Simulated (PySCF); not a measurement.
**CCSD(T)/STO-3G run of [SiPH4]− (SMILES [SiH2-]P)**

What is the vertical ionisation energy of [SiPH4]− at CCSD(T)/STO-3G? Input form: a Python script.

The results are computed with PySCF 2.14.0.

5 further runs of the same task are left out: 5 set aside as unsound or not needed.

**1. The system as given**

The species is [SiPH4]− (6 atoms), meant as a singlet with charge -1. SMILES: `[SiH2-]P`. The shape is that of a GFN2-xTB optimisation. This is one conformer, not always the lowest.

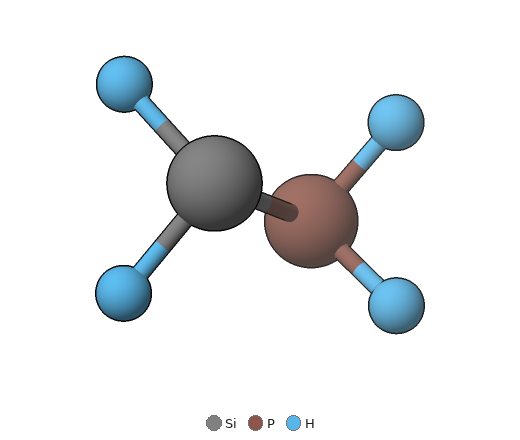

The structure, seen from a chosen angle (silicon grey, phosphorus brown, hydrogen blue).

**2. The energy at CCSD(T)/STO-3G**

input.xyz reads:

```xyz
6

Si     0.357650    -1.019850    -0.132620
P     -0.355230     1.071380     0.132600
H     -0.387090    -1.600590     1.036860
H     -0.642080    -1.408110    -1.185860
H      0.407400     1.565440    -0.899820
H      0.619350     1.391730     1.048840
```

input.py reads:

```python
from pyscf import gto, scf, cc

mol = gto.M(
    atom='input.xyz',
    charge=-1,
    max_memory=1860,
    verbose=3,
    basis='sto-3g',
)

hf = scf.RHF(mol)
hf.conv_tol = 1e-10
hf.kernel()
if not hf.converged:
    hf = hf.newton().run(hf.mo_coeff, hf.mo_occ)

mycc = cc.CCSD(hf, frozen=10)
mycc.kernel()
e_t = mycc.ccsd_t()
etot = mycc.e_tot + e_t
print('E(%s) = %.9f' % ('CCSD(T)', etot))
```

The run is started by

```bash
$ OMP_NUM_THREADS=1 python input.py
```

Standard output:

```text
converged SCF energy = -624.63431820883
E(CCSD) = -624.7273364289343  E_corr = -0.09301822010463628
CCSD(T) correction = -0.00042631447813024
E(CCSD(T)) = -624.727762743
```

Wall time 0.7 s (1 thread of Arm Neoverse V1, shared host); peak memory 0.1 GiB.

**3. Doublet neutral SiPH4**

run.py reads:

```python
from pyscf import gto, scf, cc

mol = gto.M(
    atom='''
Si   0.357650  -1.019850  -0.132620
P   -0.355230   1.071380   0.132600
H   -0.387090  -1.600590   1.036860
H   -0.642080  -1.408110  -1.185860
H    0.407400   1.565440  -0.899820
H    0.619350   1.391730   1.048840
''',
    verbose=4,
    charge=0,
    basis='sto-3g',
    spin=1,
    max_memory=1860,
)

hf = scf.UHF(mol)
hf.conv_tol = 1e-10
hf.kernel()
if not hf.converged:
    hf = hf.newton().run(hf.mo_coeff, hf.mo_occ)

mycc = cc.CCSD(hf, frozen=10)
mycc.kernel()
e_t = mycc.ccsd_t()
e_tot = mycc.e_tot + e_t
print('Final energy', e_tot)
```

The run is started by

```bash
$ OMP_NUM_THREADS=1 python run.py
```

Standard output:

```text
PySCF version 2.14.0

[INPUT] num. atoms = 6
[INPUT] num. electrons = 33
[INPUT] charge = 0
[INPUT] spin (= nelec alpha-beta = 2S) = 1
[INPUT] symmetry False subgroup None
[INPUT] Mole.unit = angstrom
[INPUT] Symbol           X                Y                Z      unit          X                Y                Z       unit  Magmom
[INPUT]  1 Si     0.357650000000  -1.019850000000  -0.132620000000 AA    0.675860548451  -1.927237188138  -0.250615478640 Bohr   0.0
[INPUT]  2 P     -0.355230000000   1.071380000000   0.132600000000 AA   -0.671287411229   2.024614775337   0.250577684117 Bohr   0.0
[INPUT]  3 H     -0.387090000000  -1.600590000000   1.036860000000 AA   -0.731494085558  -3.024676737718   1.959381429517 Bohr   0.0
[INPUT]  4 H     -0.642080000000  -1.408110000000  -1.185860000000 AA   -1.213355350061  -2.660942253261  -2.240950622077 Bohr   0.0
[INPUT]  5 H      0.407400000000   1.565440000000  -0.899820000000 AA    0.769874423148   2.958252864439  -1.700413361406 Bohr   0.0
[INPUT]  6 H      0.619350000000   1.391730000000   1.048840000000 AA    1.170401875249   2.629988539341   1.982020348489 Bohr   0.0

nuclear repulsion = 83.5745441266326
number of shells = 14
number of NR pGTOs = 66
number of NR cGTOs = 22
basis = sto-3g
ecp = {}

******** <class 'pyscf.scf.uhf.UHF'> ********
method = UHF
initial guess = minao
damping factor = 0
level_shift factor = 0
DIIS = <class 'pyscf.scf.diis.CDIIS'>
diis_start_cycle = 1
diis_space = 8
diis_damp = 0
SCF conv_tol = 1e-10
SCF conv_tol_grad = None
SCF max_cycles = 50
direct_scf = True
direct_scf_tol = 1e-13
number electrons alpha = 17  beta = 16
Set gradient conv threshold to 1e-05
init E= -624.201101365343
[... the frontier-level lines of each cycle are left out ...]

cycle= 1 E= -624.754172105844  delta_E= -0.553  |g|= 0.107  |ddm|= 1.92
cycle= 2 E= -624.770275785204  delta_E= -0.0161  |g|= 0.0352  |ddm|= 0.27
cycle= 3 E= -624.773287098408  delta_E= -0.00301  |g|= 0.0163  |ddm|= 0.126
cycle= 4 E= -624.774067458714  delta_E= -0.00078  |g|= 0.00675  |ddm|= 0.0718
cycle= 5 E= -624.774251372379  delta_E= -0.000184  |g|= 0.00364  |ddm|= 0.0373
cycle= 6 E= -624.774316719657  delta_E= -6.53e-05  |g|= 0.00177  |ddm|= 0.0268
cycle= 7 E= -624.774334029179  delta_E= -1.73e-05  |g|= 0.000599  |ddm|= 0.0167
cycle= 8 E= -624.77433574084  delta_E= -1.71e-06  |g|= 0.000203  |ddm|= 0.00504
cycle= 9 E= -624.774335903283  delta_E= -1.62e-07  |g|= 8.28e-05  |ddm|= 0.00136
cycle= 10 E= -624.774335928036  delta_E= -2.48e-08  |g|= 2.94e-05  |ddm|= 0.000524
cycle= 11 E= -624.77433593091  delta_E= -2.87e-09  |g|= 6.43e-06  |ddm|= 0.000184
cycle= 12 E= -624.774335931036  delta_E= -1.26e-10  |g|= 2.87e-06  |ddm|= 3.01e-05
cycle= 13 E= -624.774335931067  delta_E= -3.02e-11  |g|= 1.38e-06  |ddm|= 1.6e-05
Extra cycle  E= -624.774335931071  delta_E= -4.43e-12  |g|= 9.83e-07  |ddm|= 3.4e-06
converged SCF energy = -624.774335931071  <S^2> = 0.75362375  2S+1 = 2.0036205

******** <class 'pyscf.cc.uccsd.UCCSD'> ********
CC2 = 0
CCSD nocc = (np.int64(7), np.int64(6)), nmo = (12, 12)
frozen orbitals 10
max_cycle = 50
direct = 0
conv_tol = 1e-07
conv_tol_normt = 1e-06
diis_space = 6
diis_start_cycle = 0
diis_start_energy_diff = 1e+09
Init t2, MP2 energy = -0.0689774380770496
Init E_corr(UCCSD) = -0.068977438078353
cycle = 1  E_corr(UCCSD) = -0.0892276456969303  dE = -0.0202502076  norm(t1,t2) = 0.0675229
cycle = 2  E_corr(UCCSD) = -0.0963586307538223  dE = -0.00713098506  norm(t1,t2) = 0.0279128
cycle = 3  E_corr(UCCSD) = -0.101145323770062  dE = -0.00478669302  norm(t1,t2) = 0.0134807
cycle = 4  E_corr(UCCSD) = -0.101034535956426  dE = 0.000110787814  norm(t1,t2) = 0.00357587
cycle = 5  E_corr(UCCSD) = -0.101047207879644  dE = -1.26719232e-05  norm(t1,t2) = 0.00131783
cycle = 6  E_corr(UCCSD) = -0.101049090798309  dE = -1.88291867e-06  norm(t1,t2) = 0.000582169
cycle = 7  E_corr(UCCSD) = -0.101042801727605  dE = 6.2890707e-06  norm(t1,t2) = 0.000223722
cycle = 8  E_corr(UCCSD) = -0.101044919903081  dE = -2.11817548e-06  norm(t1,t2) = 8.67142e-05
cycle = 9  E_corr(UCCSD) = -0.101046163047403  dE = -1.24314432e-06  norm(t1,t2) = 3.77914e-05
cycle = 10  E_corr(UCCSD) = -0.101045359541343  dE = 8.0350606e-07  norm(t1,t2) = 1.08716e-05
cycle = 11  E_corr(UCCSD) = -0.101044802502487  dE = 5.57038856e-07  norm(t1,t2) = 4.11994e-06
cycle = 12  E_corr(UCCSD) = -0.101044775330235  dE = 2.71722518e-08  norm(t1,t2) = 1.35213e-06
cycle = 13  E_corr(UCCSD) = -0.101044826335412  dE = -5.10051768e-08  norm(t1,t2) = 4.822e-07
UCCSD converged
E(UCCSD) = -624.8753807574064  E_corr = -0.101044826335412
UCCSD(T) correction = -0.000831037374393843
Final energy -624.8762117947808
```

Run time: 0.8 s. Hardware: 1 thread of Arm Neoverse V1, shared host; peak memory 0.1 GiB.

**4. Outcome**

At CCSD(T)/STO-3G, 10 core orbitals frozen:

```
                                                                         quantity          value
                                                   singlet [SiPH4]−: total energy  -624.72776 Eh
                            singlet [SiPH4]−: HOMO energy (Hartree–Fock orbitals)        3.09 eV
                            singlet [SiPH4]−: LUMO energy (Hartree–Fock orbitals)       19.56 eV
          singlet [SiPH4]−: HOMO–LUMO gap (to an unbound level, set by the basis)       16.47 eV
                   singlet [SiPH4]−: correlation energy (10 core orbitals frozen)      -93.4 mEh
                                                 singlet [SiPH4]−: (T) correction      -0.43 mEh
                                                  singlet [SiPH4]−: T1 diagnostic          0.007
                                              doublet neutral SiPH4: total energy  -624.87621 Eh
                      doublet neutral SiPH4: dipole moment (Hartree–Fock density)         1.90 D
doublet neutral SiPH4: HOMO energy (Hartree–Fock orbitals) (highest over α and β)       -6.45 eV
 doublet neutral SiPH4: LUMO energy (Hartree–Fock orbitals) (lowest over α and β)        4.57 eV
              doublet neutral SiPH4: correlation energy (10 core orbitals frozen)     -101.9 mEh
                                            doublet neutral SiPH4: (T) correction      -0.83 mEh
                         doublet neutral SiPH4: ⟨S²⟩ of the reference determinant          0.754
                                             doublet neutral SiPH4: T1 diagnostic          0.012
                              vertical detachment energy (to the doublet neutral)      -4.040 eV
```

What this shows: The species is unbound against losing an electron at this level, by 4.04 eV (−93 kcal/mol); missing correlation or diffuse functions can give that sign where the real anion is bound. In a minimal basis such a difference can be off by several eV, whatever the method. The triples (singlet [SiPH4]−) make up 0.5 % of the correlation energy. The HOMO (singlet [SiPH4]−) lies at positive energy, 3.09 eV: the electron is unbound at this level or held by a compact basis; values depend on the basis. The triples (doublet neutral SiPH4) make up 0.8 % of the correlation energy.
